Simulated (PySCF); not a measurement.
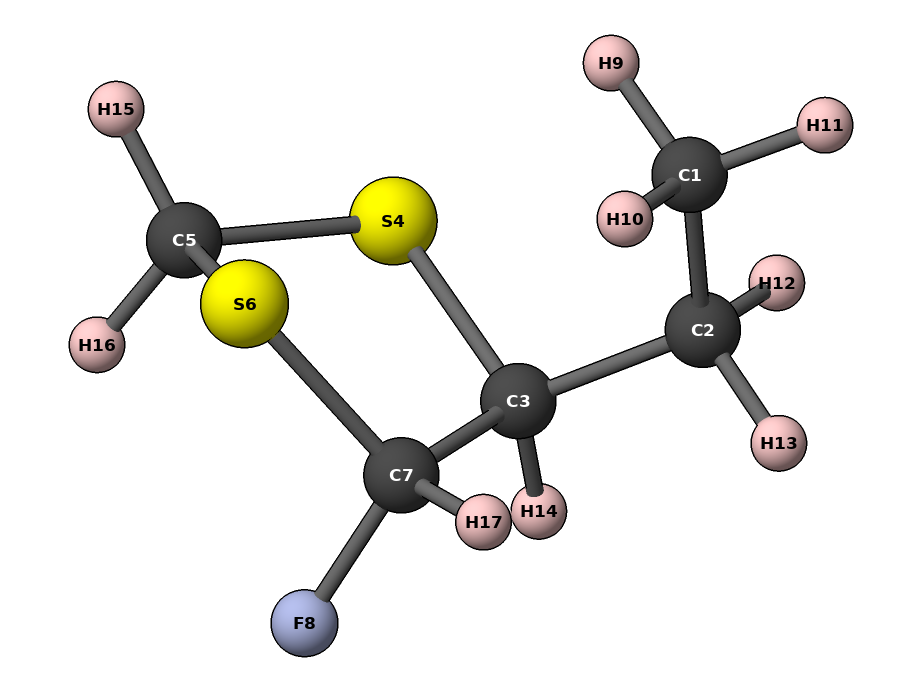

The questions are on isotropic NMR shieldings of the C atoms. Geometry: an end point of a reaction path computed with GFN2-xTB. Level of theory: GIAO PBE0/pcSseg-1 NMR shielding, non-relativistic, gas phase (PySCF 2.14.0).

Give the isotropic NMR shieldings of the C atoms atom by atom.

```json
{"atom": "C1", "σ (ppm)": "175.8"}
{"atom": "C2", "σ (ppm)": "157.8"}
{"atom": "C3", "σ (ppm)": "121.0"}
{"atom": "C5", "σ (ppm)": "140.9"}
{"atom": "C7", "σ (ppm)": "71.2"}
```

Run time: the PBE0/pcSseg-1 NMR shielding run behind this (17 atoms in its input) took 30 s of wall time on one thread of Arm Neoverse V2, with a peak memory of 0.94 GiB. The host was shared with other jobs, which can slow a run.
